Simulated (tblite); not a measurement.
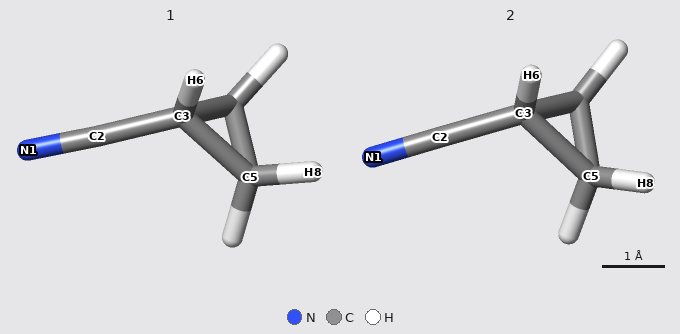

Two geometries of C₄H₄N (multiplicity 2), drawn at one scale. One is the start of a relaxation, the other its converged end. A stick model, seen face on.

Computed with GFN2-xTB geometry optimisation, gas phase (tblite 0.8.0). 

Question: Which geometry has the lower energy?

Answer: Structure 2 is the relaxed one. The atom that moves furthest after the best rigid fit is an H atom (0.24 Å). Largest moves by element: H 0.24 Å, N 0.15 Å, C 0.14 Å. Among the contacts that change: C–C 1.503 → 1.452 Å, C–H 1.121 → 1.086 Å, C–H 1.101 → 1.067 Å, C–C 1.506 → 1.533 Å. Bond angles that change, for instance: C–C–H 119.0° → 133.5°, C–C–H 120.4° → 131.2°, C–C–H 111.9° → 120.5°. The energy falls by 33.1 kJ/mol in 35 geometry steps. The run took 0.12 s on 1 thread of Arm Neoverse V1, on a shared host.
